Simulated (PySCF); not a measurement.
# C2HF (SMILES C#CF): levels of theory compared

Wanted: a comparison of 6 runs (BCCD(T)/STO-6G, CCSDT(Q)/STO-6G, CCSDT/STO-6G, CISD/STO-6G, CCSD(T)/STO-6G, FCI/STO-6G) of C2HF. 

The results are computed with PySCF 2.14.0.

**1. The structure to begin with**

C2HF has 4 atoms, charge 0, and is taken as a singlet. SMILES: `C#CF`. Geometry: relaxed at PBE0-D4/def2-TZVP.

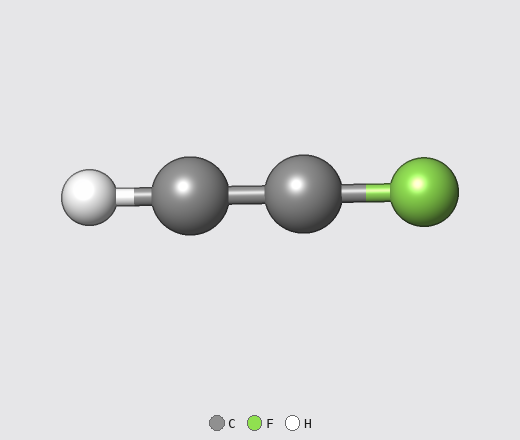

Viewed from a chosen angle; carbon grey, fluorine green, hydrogen white.

**2. A single-point energy at BCCD(T)/STO-6G (run 1)**

calc.py

```python
from pyscf import gto, scf, cc
from pyscf.cc.bccd import bccd_kernel_

system = gto.Mole()
system.atom = '''
C   -0.361030   0.453110  -0.290220
C    0.303270  -0.380840   0.243810
F    1.010600  -1.269010   0.812300
H   -0.952830   1.196740  -0.765890
'''
system.max_memory = 1860
system.charge = 0
system.verbose = 3
system.basis = 'sto-6g'
system.build()

hf = scf.RHF(system)
hf.conv_tol = 1e-10
hf.kernel()
if not hf.converged:
    hf = hf.newton().run(hf.mo_coeff, hf.mo_occ)

mycc = cc.CCSD(hf, frozen=3).run()
mycc = bccd_kernel_(mycc, diis=True)
e_t = mycc.ccsd_t()
e_final = mycc.e_tot + e_t
print('E(%s) = %.9f' % ('BCCD(T)', e_final))
```

Run with:

```console
$ OMP_NUM_THREADS=1 python calc.py
```

The log of the run:

```text
converged SCF energy = -174.972458025313
E(CCSD) = -175.1548628812993  E_corr = -0.1824048559860221
BCCD loop starts.

[... 23 lines left out ...]
CCSD converged
[... 23 lines left out ...]
CCSD converged
[... 21 lines left out ...]
CCSD converged
[... 19 lines left out ...]
CCSD converged
[... 3 lines left out ...]
E(BCCD(T)) = -175.158310692
```

Run time: 1.1 s. Hardware: 1 thread of Arm Neoverse V1, shared host; peak memory 0.1 GiB.

**3. A single-point energy at CCSDT(Q)/STO-6G (run 2)**

run.py

```python
from pyscf import gto, cc

mol = gto.Mole()
mol.atom = '''
C     -0.682248     0.856254    -0.548436
C      0.573097    -0.719683     0.460734
F      1.909757    -2.398081     1.535025
H     -1.800588     2.261511    -1.447322
'''
mol.unit = 'bohr'
mol.verbose = 3
mol.basis = 'sto-6g'
mol.max_memory = 1860
mol.charge = 0
mol.build()

myscf = mol.RHF()
myscf.conv_tol = 1e-10
myscf.kernel()
if not myscf.converged:
    myscf = myscf.newton().run(myscf.mo_coeff, myscf.mo_occ)

mycc = cc.CCSDT(myscf, frozen=3)
mycc.kernel()
e_bracket, e_q = mycc.ccsdt_q()
e_tot = mycc.e_tot + e_q
print('E = %.10f Eh' % e_tot)
```

Run with:

```console
$ OMP_NUM_THREADS=1 python run.py
```

The log of the run:

```text
converged SCF energy = -174.972458063246
_make_eris_incore_RCCSDT

WARN: A large `blksize` is being used, which may cause large memory consumption
      for storing contraction intermediates. If memory is sufficient, consider using
      `pyscf.cc.rccsdt_highm.RCCSDT` instead.

RCCSDT converged
E(RCCSDT) = -175.1584425944804   E_corr = -0.1859845312342382
E_corr(same-spin) = -0.025696488031626
E_corr(oppo-spin) = -0.160288043202612
_make_eris_incore_RCCSDT
E = -175.1600474661 Eh
```

Run time: 2.3 s. Hardware: 1 thread of Arm Neoverse V1, shared host; peak memory 0.12 GiB.

Runs 3 to 5 aren't shown in full; the table further down has their settings and results.

**4. The energy at FCI/STO-6G (run 6)**

input.py

```python
from pyscf import gto, scf, mcscf
from pyscf import fci

system = gto.Mole()
system.atom = '''
C     -0.682248     0.856254    -0.548436
C      0.573097    -0.719683     0.460734
F      1.909757    -2.398081     1.535025
H     -1.800588     2.261511    -1.447322
'''
system.max_memory = 1860
system.spin = 0
system.unit = 'bohr'
system.verbose = 3
system.basis = 'sto-6g'
system.build()

mf = scf.RHF(system)
mf.conv_tol = 1e-10
mf.kernel()
if not mf.converged:
    mf = mf.newton().run(mf.mo_coeff, mf.mo_occ)

cas = mcscf.CASCI(mf, mf.mo_coeff.shape[-1] - 3, (system.nelec[0] - 3, system.nelec[1] - 3))  # full CI above the frozen core
cas.fcisolver = fci.direct_spin0.FCI(system)  # even spin states alone
cas.kernel()
print('<S^2> = %.4f' % cas.fcisolver.spin_square(cas.ci, cas.ncas, cas.nelecas)[0])
energy = cas.e_tot
print('Final energy', energy)
```

Run with:

```console
$ OMP_NUM_THREADS=1 python input.py
```

The log of the run:

```text
converged SCF energy = -174.972458063246
CASCI E = -175.160138164505  E(CI) = -63.8169872191799  S^2 = 0.0000000
<S^2> = 0.0000
Final energy -175.16013816450476
```

Run time: 31 s. Hardware: 1 thread of Arm Neoverse V1, shared host; peak memory 0.48 GiB.

**5. All runs side by side**

| run | level | energy (Eh) | correlation energy (mEh) | wall time |
| --- | --- | --- | --- | --- |
| 1 | BCCD(T)/STO-6G | -175.158311 | -185.9 | 1.1 s |
| 2 | CCSDT(Q)/STO-6G | -175.160047 | -187.6 | 2.3 s |
| 3 | CCSDT/STO-6G | -175.158443 | -186.0 | 1.3 s |
| 4 | CISD/STO-6G | -175.141714 | -169.3 | 0.86 s |
| 5 | CCSD(T)/STO-6G | -175.158248 | -185.8 | 0.87 s |
| 6 | FCI/STO-6G | -175.160138 | -187.7 | 31 s |

**6. Outcome**

| quantity | value |
| --- | --- |
| run 6: total energy | -175.16014 Eh |
| run 6: dipole moment (Hartree–Fock density) | 0.56 D |
| run 6: HOMO energy (Hartree–Fock orbitals) | -9.21 eV |
| run 6: LUMO energy (Hartree–Fock orbitals) | 10.71 eV |
| run 6: HOMO–LUMO gap (Hartree–Fock orbitals) | 19.91 eV |
| run 6: correlation energy (3 core orbitals frozen) | -187.7 mEh |

**Reading.** Against full CI in this basis: BCCD(T) +1.8 mEh; CCSDT(Q) +0.1 mEh; CCSDT +1.7 mEh; CISD +18.4 mEh; CCSD(T) +1.9 mEh. In runs 1, 2, 3, 4, 5, 6 the basis is minimal, so dipoles, gaps and forces are rough. All runs together took 37 s, the longest 31 s.
